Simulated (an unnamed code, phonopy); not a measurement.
## KAg (hypothetical): energy less the reference against volume, fitted and tested on a withheld row

System: KAg (hypothetical), 1 K and 1 Ag in the cell, space group Pm-3m. From the study “Grüneisen parameters and expansion of KAg (hypothetical, Pm-3m)”.

Method: DFT PBE, scalar-relativistic, plane waves, PAW (unnamed code). Settings shared by all rows: cutoff 420 eV.

The table, with one value held back:

```csv
volume (Å³/atom),energy less the reference (meV/atom)
34.069,1.168
34.596,0.287
35.122,0.000
35.649,?
36.176,1.026
36.879,2.761
```

Q: Choose a law, fit it, and give the withheld energy less the reference (volume = 35.649 Å³/atom).

**Law.** Energy against volume follows the Birch–Murnaghan form, which is a polynomial in the Eulerian strain: second order (which fixes B′ at 4), a parabola in t = (V/35.649)^(−2/3) − 1. In symbols, E = c0 + c1 t + c2 t², with energy less the reference in meV/atom.

**Fit.** Least squares on 5 rows gives c0 = 0.2584, c1 = -52.3409 and c2 = 2669.58.

```csv
volume (Å³/atom),t,computed,fit,computed − fit
34.069,0.030683,1.168,1.1657,0.0023
34.596,0.02019,0.287,0.2898,-0.0028
35.122,0.0099784,0.000,0.0019,-0.0019
36.176,-0.0097355,1.026,1.0210,0.0050
36.879,-0.02236,2.761,2.7635,-0.0025
```

The slope vanishes at t = 0.009803, so the minimum lies at V = 35.649 × (1 + t)^(−3/2) = 35.13 Å³/atom. There B = V d²E/dV² = (4/9)(1 + t)² (d²E/dt²) / V = 11 GPa.

**Prediction.** At volume = 35.649 Å³/atom, t = 0, so the law predicts 0.2584 meV/atom. The computed value is 0.263 meV/atom, 0.0046 above the prediction. The row lies between fitted rows, so this is an interpolation. The miss is 1.5 times the rms residual of the fit, 0.0031.

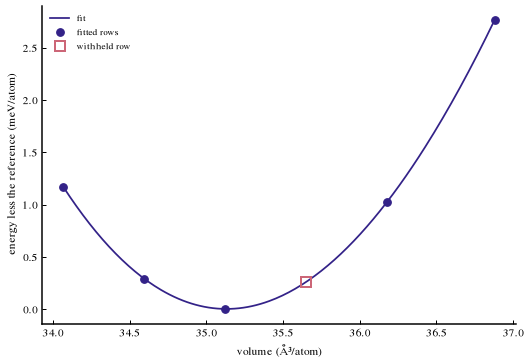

The rows, the fitted law and the withheld row.

Wall times in the study that this comes from, which may hold more runs than are used here (unnamed code, PBE, KAg, 2 atoms, cutoff 420 eV), all on 4 threads of Intel Xeon Platinum 8488C (Sapphire Rapids), shared host:

| run | k-mesh | q-mesh | runs | wall time |
| --- | --- | --- | --- | --- |
| SCF | 6×6×6 | – | 1 | 1.5 s |
| cell relaxation | 12×12×12 | – | 2 | 3.9 to 6.1 s each |
| cell relaxation | 10×10×10 | – | 1 | 1.8 s |
| DFPT phonons | 12×12×12 | 4×4×4 | 6 | 4.8 to 5.3 min each |
| SCF | 12×12×12 | – | 5 | 0.85 to 2.1 s each |

[Logs are printed without paths, hosts, clocks, repeated set-up lines and the standing remarks that a program may print on its own settings, such as how far it seeks lower states.]

[Hosts, paths, dates, database ids (printed as entryN), source tags and the programs' standing remarks are cut or masked in the printed files.]

[A step with changed settings may run another functional than the one named; its input shows which.]
